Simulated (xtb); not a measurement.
CH4F2NSi: geometry relaxation (part 1 of 3)

System: CH4F2NSi, multiplicity 2.
Method: GFN2-xTB (xtb 6.7.1).

The geometry comes from this level: GFN2-xTB.

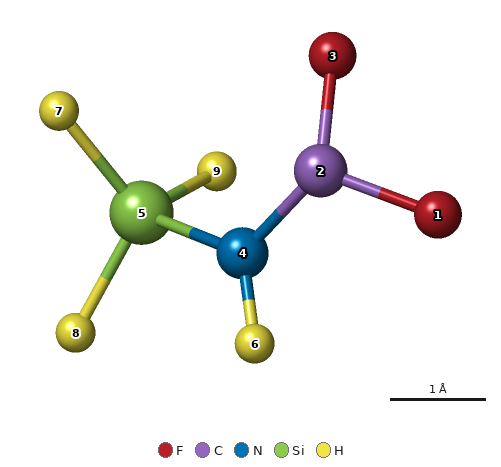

Fig. 1: The starting structure (ball-and-stick view, seen at a tilt; atoms are numbered from 1 in the order of the input).

Input file (struc.xyz):
```
9
start
F     -2.06519    -0.65797     1.45036
C     -1.36146     0.16599     0.63308
F     -0.84759     1.17398     1.36811
N     -0.48160    -0.43311    -0.21626
Si     1.11717     0.17228    -0.59265
H     -0.81259    -1.32395    -0.54864
H      0.94979     1.53062    -1.10202
H      1.55430    -0.78557    -1.60284
H      1.94715     0.15774     0.61086
```

Machine: 1 thread of Intel Xeon (Granite Rapids), 64 GiB of memory available, shared host.

Command:
```bash
xtb struc.xyz -u 1 --ohess vtight --gfn 2 -P 1 | tee struc.out
```

The program's output:
```
* xtb version 6.7.1
   ID    Z sym.   atoms
    1    9 F      1, 3
    2    6 C      2
    3    7 N      4
    4   14 Si     5
    5    1 H      6-9

           -------------------------------------------------
          |                Calculation Setup                |
           -------------------------------------------------

          program call               : xtb struc.xyz -u 1 --ohess vtight --gfn 2 -P 1
          coordinate file            : struc.xyz
          omp threads                :                     1

           -------------------------------------------------
          |                 G F N 2 - x T B                 |
           -------------------------------------------------

      * Hamiltonian:
        H0-scaling (s, p, d)           1.850000    2.230000    2.230000
        zeta-weighting                 0.500000
      * Dispersion:
        s8                             2.700000
        a1                             0.520000
        a2                             5.000000
        s9                             5.000000
      * Repulsion:
        kExp                           1.500000    1.000000
        rExp                           1.000000
      * Coulomb:
        alpha                          2.000000
        third order                    shell-resolved
        anisotropic                    true
        a3                             3.000000
        a5                             4.000000
        cn-shift                       1.200000
        cn-exp                         4.000000
        max-rad                        5.000000

          ...................................................
          :                      SETUP                      :
          :.................................................:
          :  # basis functions                  30          :
          :  # atomic orbitals                  29          :
          :  # shells                           15          :
          :  # electrons                        31          :
          :  max. iterations                   250          :
          :  Hamiltonian                  GFN2-xTB          :
          :  restarted?                      false          :
          :  GBSA solvation                  false          :
          :  PC potential                    false          :
          :  electronic temp.          300.0000000     K    :
          :  accuracy                    1.0000000          :
          :  -> integral cutoff          0.2500000E+02      :
          :  -> integral neglect         0.1000000E-07      :
          :  -> SCF convergence          0.1000000E-05 Eh   :
          :  -> wf. convergence          0.1000000E-03 e    :
          :  Broyden damping             0.4000000          :
          :  net charge                          0          :
          :  unpaired electrons                  1          :
          ...................................................

 iter      E             dE          RMSdq      gap      omega  full diag
   1    -18.3109368 -0.183109E+02  0.589E+00    2.62       0.0  T
   2    -18.3602033 -0.492665E-01  0.372E+00    2.42       1.0  T
   3    -18.3632821 -0.307880E-02  0.240E+00    3.07       1.0  T
   4    -18.3629006  0.381494E-03  0.771E-01    2.94       1.0  T
   5    -18.3635083 -0.607741E-03  0.391E-01    3.17       1.0  T
   6    -18.3638538 -0.345442E-03  0.890E-02    3.04       1.0  T
   7    -18.3638564 -0.261686E-05  0.308E-02    3.03       1.1  T
   8    -18.3638569 -0.581510E-06  0.793E-03    3.03       4.2  T
   9    -18.3638569  0.136894E-07  0.458E-03    3.03       7.3  T
  10    -18.3638570 -0.493829E-07  0.801E-04    3.03      41.6  T
  11    -18.3638570 -0.285112E-09  0.328E-04    3.03     101.7  T

   *** convergence criteria satisfied after 11 iterations ***

         #    Occupation            Energy/Eh            Energy/eV
      -------------------------------------------------------------
         1        2.0000           -0.8357850             -22.7429
       ...           ...                  ...                  ...
        10        2.0000           -0.5073164             -13.8048
        11        2.0000           -0.5027251             -13.6798
        12        2.0000           -0.4904712             -13.3464
        13        2.0000           -0.4694591             -12.7746
        14        2.0000           -0.4477674             -12.1844
        15        2.0000           -0.4375014             -11.9050
        16        1.0000           -0.3185163              -8.6673 (HOMO)
        17                         -0.2072551              -5.6397 (LUMO)
        18                         -0.1900882              -5.1726
        19                         -0.1875412              -5.1033
        20                         -0.0829413              -2.2569
        21                         -0.0616203              -1.6768
       ...                                ...                  ...
        29                          0.6590842              17.9346
      -------------------------------------------------------------
                  HL-Gap            0.1112612 Eh            3.0276 eV
             Fermi-level           -0.3204473 Eh           -8.7198 eV

 SCC (total)                   0 d,  0 h,  0 min,  0.004 sec
 SCC setup                      ...        0 min,  0.000 sec (  1.747%)
 Dispersion                     ...        0 min,  0.000 sec (  0.808%)
 classical contributions        ...        0 min,  0.000 sec (  0.310%)
 integral evaluation            ...        0 min,  0.001 sec ( 18.358%)
 iterations                     ...        0 min,  0.002 sec ( 48.899%)
 molecular gradient             ...        0 min,  0.001 sec ( 27.583%)
 printout                       ...        0 min,  0.000 sec (  2.096%)

         :::::::::::::::::::::::::::::::::::::::::::::::::::::
         ::                     SUMMARY                     ::
         :::::::::::::::::::::::::::::::::::::::::::::::::::::
         :: total energy             -18.262503620199 Eh    ::
         :: gradient norm              0.000852765222 Eh/a0 ::
         :: HOMO-LUMO gap              3.027571695312 eV    ::
         ::.................................................::
         :: SCC energy               -18.363854987761 Eh    ::
         :: -> isotropic ES            0.040672627153 Eh    ::
         :: -> anisotropic ES          0.001069014624 Eh    ::
         :: -> anisotropic XC         -0.007377524070 Eh    ::
         :: -> dispersion             -0.004677032251 Eh    ::
         :: repulsion energy           0.101351367562 Eh    ::
         :: add. restraining           0.000000000000 Eh    ::
         :: total charge               0.000000000000 e     ::
         :::::::::::::::::::::::::::::::::::::::::::::::::::::

      -----------------------------------------------------------
     |                   =====================                   |
     |                        A N C O P T                        |
     |                   =====================                   |
     |               Approximate Normal Coordinate               |
     |                Rational Function Optimizer                |
      -----------------------------------------------------------
      -----------------------------------------------------------
     |                   =====================                   |
     |                        A N C O P T                        |
     |                   =====================                   |
     |               Approximate Normal Coordinate               |
     |                Rational Function Optimizer                |
      -----------------------------------------------------------

          ...................................................
          :                      SETUP                      :
          :.................................................:
          :   optimization level         verytight          :
          :   max. optcycles                   200          :
          :   ANC micro-cycles                  20          :
          :   degrees of freedom                21          :
          :.................................................:
          :   RF solver                   davidson          :
          :   write xtbopt.log                true          :
          :   linear?                        false          :
          :   energy convergence         0.1000000E-06 Eh   :
          :   grad. convergence          0.2000000E-03 Eh/α :
          :   maxmium RF displ.          1.0000000          :
          :   Hlow (freq-cutoff)         0.1000000E-01      :
          :   Hmax (freq-cutoff)         5.0000000          :
          :   S6 in model hess.         20.0000000          :
          ...................................................

generating ANC from exact Hessian ...
Using Lindh-Hessian (1995)
 Shifting diagonal of input Hessian by    5.4639928244481538E-003
 Lowest  eigenvalues of input Hessian
    0.000000    0.000000    0.000000    0.000000    0.000000    0.000000
    0.010000    0.015765    0.018981    0.026945    0.028602    0.032819
    0.040858    0.056466    0.077752    0.149276    0.208542    0.220141
 Highest eigenvalues
    0.627710    0.665711    1.094914    1.430607    1.764559    1.886281

........................................................................
.............................. CYCLE    1 ..............................
........................................................................

 iter      E             dE          RMSdq      gap      omega  full diag
   1    -18.3638570 -0.183639E+02  0.179E-04    3.03       0.0  T
   2    -18.3638570 -0.804832E-10  0.339E-05    3.03     984.4  T
   3    -18.3638570 -0.938982E-11  0.452E-05    3.03     737.3  T
     SCC iter.                  ...        0 min,  0.001 sec
     gradient                   ...        0 min,  0.001 sec
 * total energy  :   -18.2625036 Eh     change       -0.4258496E-09 Eh
   gradient norm :     0.0008511 Eh/α   predicted     0.0000000E+00 (-100.00%)
   displ. norm   :     0.0166978 α      lambda       -0.2322274E-05
   maximum displ.:     0.0114826 α      in ANC's #2, #1, #4, ...

........................................................................
.............................. CYCLE    2 ..............................
........................................................................

 iter      E             dE          RMSdq      gap      omega  full diag
   1    -18.3637739 -0.183638E+02  0.136E-02    3.02       0.0  T
   2    -18.3637739 -0.355720E-07  0.878E-03    3.02       3.8  T
   3    -18.3637739  0.771468E-09  0.223E-03    3.02      14.9  T
   4    -18.3637740 -0.765257E-08  0.621E-04    3.02      53.7  T
   5    -18.3637740 -0.577980E-09  0.232E-04    3.02     143.7  T
     SCC iter.                  ...        0 min,  0.001 sec
     gradient                   ...        0 min,  0.001 sec
 * total energy  :   -18.2625063 Eh     change       -0.2726123E-05 Eh
   gradient norm :     0.0003885 Eh/α   predicted    -0.1160596E-05 ( -57.43%)
   displ. norm   :     0.0321053 α      lambda       -0.2894704E-05
   maximum displ.:     0.0225270 α      in ANC's #2, #1, #7, ...

........................................................................
.............................. CYCLE    3 ..............................
........................................................................

 iter      E             dE          RMSdq      gap      omega  full diag
   1    -18.3637498 -0.183637E+02  0.269E-02    3.02       0.0  T
   2    -18.3637499 -0.864930E-07  0.174E-02    3.02       1.9  T
   3    -18.3637499 -0.755847E-08  0.372E-03    3.02       9.0  T
   4    -18.3637499 -0.115168E-07  0.100E-03    3.02      33.3  T
   5    -18.3637499 -0.119924E-08  0.392E-04    3.02      85.1  T
   6    -18.3637499 -0.704361E-10  0.106E-04    3.02     314.2  T
     SCC iter.                  ...        0 min,  0.001 sec
     gradient                   ...        0 min,  0.001 sec
 * total energy  :   -18.2625092 Eh     change       -0.2882155E-05 Eh
   gradient norm :     0.0004241 Eh/α   predicted    -0.1447391E-05 ( -49.78%)
   displ. norm   :     0.0206356 α      lambda       -0.9514894E-06
   maximum displ.:     0.0140268 α      in ANC's #1, #2, #7, ...

........................................................................
.............................. CYCLE    4 ..............................
........................................................................

 iter      E             dE          RMSdq      gap      omega  full diag
   1    -18.3637717 -0.183638E+02  0.158E-02    3.02       0.0  T
   2    -18.3637717 -0.131258E-07  0.105E-02    3.02       3.2  T
   3    -18.3637717 -0.259561E-08  0.147E-03    3.02      22.7  T
   4    -18.3637717 -0.322636E-08  0.650E-04    3.02      51.3  T
   5    -18.3637717 -0.289056E-09  0.126E-04    3.02     265.0  T
     SCC iter.                  ...        0 min,  0.001 sec
     gradient                   ...        0 min,  0.001 sec
 * total energy  :   -18.2625102 Eh     change       -0.9897940E-06 Eh
   gradient norm :     0.0004360 Eh/α   predicted    -0.4771391E-06 ( -51.79%)
   displ. norm   :     0.0142187 α      lambda       -0.4878965E-06
   maximum displ.:     0.0100659 α      in ANC's #1, #2, #7, ...

........................................................................
.............................. CYCLE    5 ..............................
........................................................................
```

The xtb run behind this (9 atoms in its input) took 0.21 s of wall time on one thread of Intel Xeon 6975P-C (Granite Rapids). The machine was shared with other jobs, which can slow a run.
